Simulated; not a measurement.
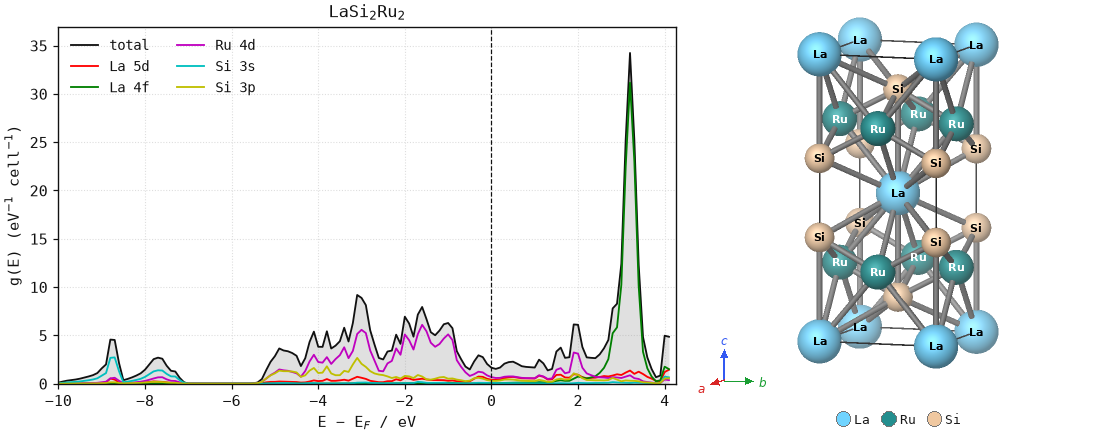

Density of states, beside the structure. Energies are counted from the Fermi level. The partial curves are projected on Löwdin-orthogonalised atomic shells.

Calculation on LaSi2Ru2, space group I4/mmm (No. 139), 5 atoms in the cell, ThCr2Si2 type.

Level of theory: DFT PBE0 form with exact-exchange fraction 0.05, scalar-relativistic, plane waves, PAW, no spin polarisation, 6×6×6 k mesh, 420 eV cutoff.

Q: What is the density of states at the Fermi level?

A: It is a metal. The density of states at the Fermi level is about 1.9 per eV and cell (mean within 0.25 eV), or 0.39 per atom.

Q: Where is the centre of the La 4f band?

A: Over the range shown, the centre of the La 4f weight lies 3.0 eV above the Fermi level, and the shell is essentially empty.

Cost: the run behind this (5 atoms in its input) took 40 s (wall time) on 8 threads of Arm Neoverse V1, with a peak memory of 4.3 GiB. The host was shared with other jobs. The program was a development build.
